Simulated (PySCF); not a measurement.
C₂H₁₁B₃NP (SMILES BNBPB(C)C)

```xyz
18

B     3.4315    0.1170   -0.2107
N     2.1308    0.0814    0.3156
B     1.4127   -1.0319    0.8199
P    -0.3103   -0.8201    1.4776
B    -1.3991    0.0692    0.2733
C    -0.9740    1.4828   -0.3085
C    -2.8199   -0.5189   -0.0937
H     4.0520   -0.8726   -0.2547
H     3.8628    1.1346   -0.6009
H     1.6342    0.9632    0.3290
H     1.9388   -2.0751    0.8809
H    -0.8159   -2.1026    1.5187
H    -0.2694    1.3598   -1.1332
H    -1.8172    2.0462   -0.7044
H    -0.4820    2.1128    0.4323
H    -2.9408   -1.5725    0.1520
H    -3.0504   -0.3919   -1.1506
H    -3.5926    0.0250    0.4512
```

Geometry: GFN2-xTB.

All numbers below come from PBE0/pcSseg-1, SCF density, gas phase, non-relativistic (PySCF).

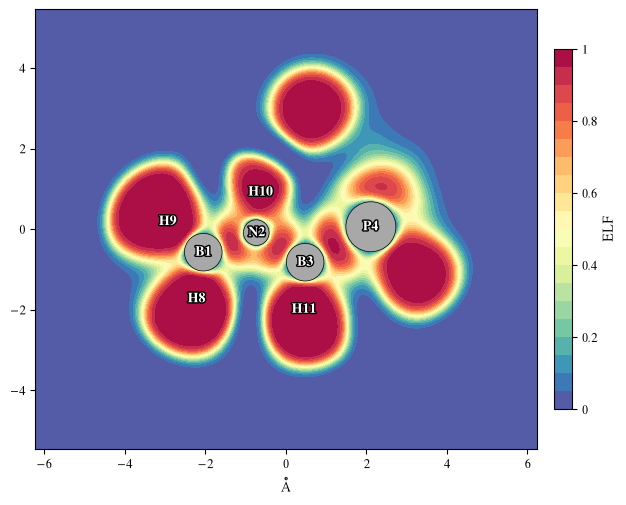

Figure 1. Electron localisation function on the plane of atoms N2, B3 and H11. Grey discs cover the atomic cores.

### What does the map show?

The plane passes through B, N, P and H nuclei.
B–N (1.40 Å): the ELF peaks at about 0.95 between the atoms, as expected for a polar covalent bond.
B–P (1.86 Å): the ELF peaks at about 0.95 between the atoms; a shared electron pair.
N–H (1.01 Å): the ELF climbs to about 1 towards the hydrogen, as it does in any bond to H: an ordinary covalent bond to hydrogen.
B–H (1.17 Å): the ELF climbs to about 1 towards the hydrogen: an ordinary covalent bond to hydrogen.

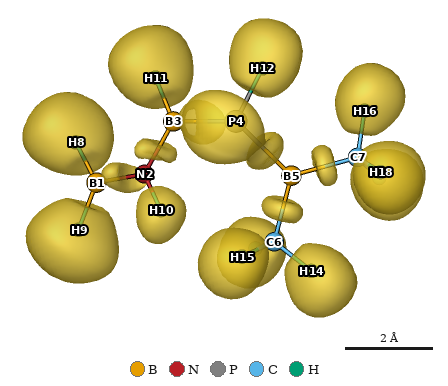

Figure 2. Isosurface of the electron localisation function at 0.85 (yellow), seen at a tilt. Only the valence region is drawn (cores and ρ < 0.01 e/Å³ removed).

### What do the ELF domains correspond to?

The surface consists of two regions between bonded B–C atoms (shared pairs), two regions between bonded B–N atoms (shared pairs), eleven regions around hydrogen nuclei and one region on P in which the atom's valence shell and bonds are merged.


 C–B (1.58 Å): the ELF peaks at about 1 between the atoms; localised, covalent bonding.

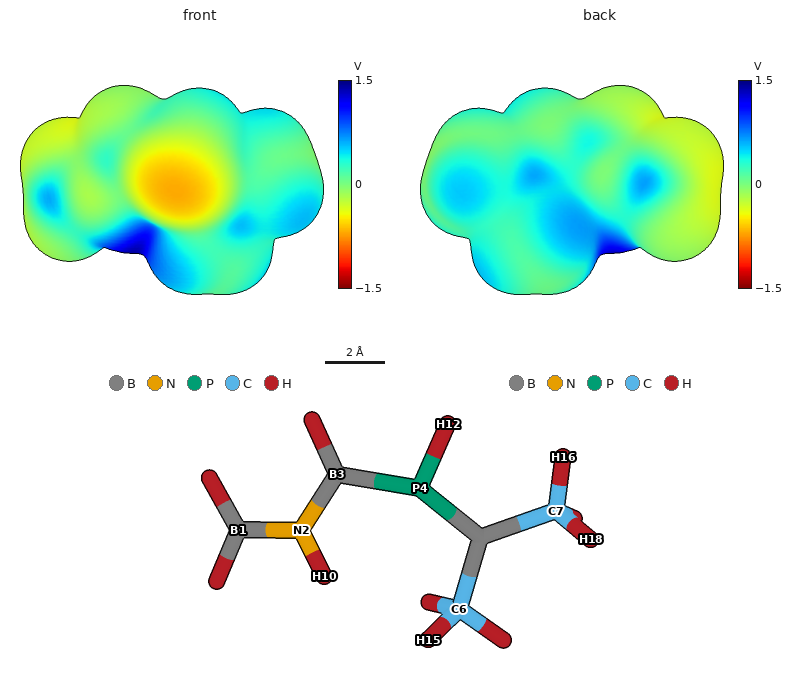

Figure 3. The electrostatic potential painted on the density surface at 0.001 e/bohr³, seen from the front and from behind; the colour scale runs from red (negative) to blue (positive). The bare structure is drawn below in the same view.

### Which sites attract a positive test charge, and which a negative one?

A positive charge is drawn to the negative regions and a negative charge to the positive ones. The most negative region (about −0.7 V) lies over P4, the most positive (about +1.3 V) over H10.

### What dipole moment does the calculation give?

Its dipole moment is 1.62 D.

Cost: the PBE0/pcSseg-1 NMR shielding run behind this (18 atoms in its input) took 29 s (wall time) on one thread of Arm Neoverse V2, with a peak memory of 0.82 GiB. The host was shared with other jobs, which can slow a run.
